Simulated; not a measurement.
# Stretching a chain: linear W chain

Runs of a linear W chain, by PBE; each point is a run of its own. Spin–orbit coupling is left out.

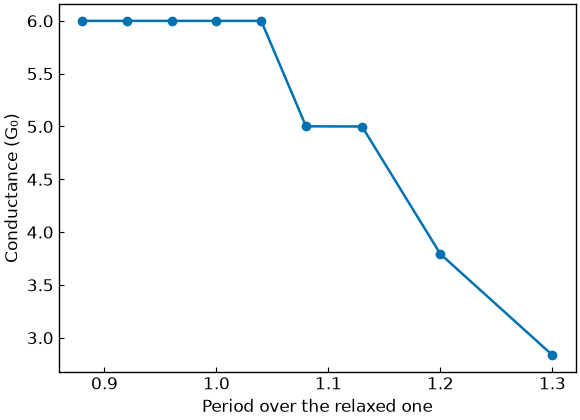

At the relaxed period the conductance is 6.00 G₀; squeezed to 0.88 of it the chain has 6.00 and drawn out to 1.30 it has 2.84. The sizes of the chain's magnetic moments add up to 0.0 μB a cell at 0.88 and 4.4 at 1.3. They change most between 1.04 and 1.08, from 0.0 to 1.9 μB, where the conductance goes from 6.00 to 5.00 G₀; runs started from other moments may change elsewhere. The atoms stay evenly spaced along the axis here, where a real chain might bend, pair up or break. The values count the open channels of a perfect chain, without contacts. Thermal smearing or an odd number of channels over both spins keeps some of them from being whole numbers.

Unless a measurement is named, the values are calculated.

Measured cost of this study's runs, whether or not they are used above (SCF and transmission, PBE, spin-polarised, W, 1 atom, cutoff 420 eV), all on 4 threads of Arm Neoverse V2, shared host:

| k-mesh | wall time |
| --- | --- |
| 1×1×40 | 20 s |
| 1×1×38 | 20 s |
| 1×1×37 | 17 s |
| 1×1×35 | 17 s |
| 1×1×34 | 16 s |
| 1×1×33 | 22 s |
| 1×1×31 | 21 s |
| 1×1×30 | 21 s |
| 1×1×27 | 15 s |
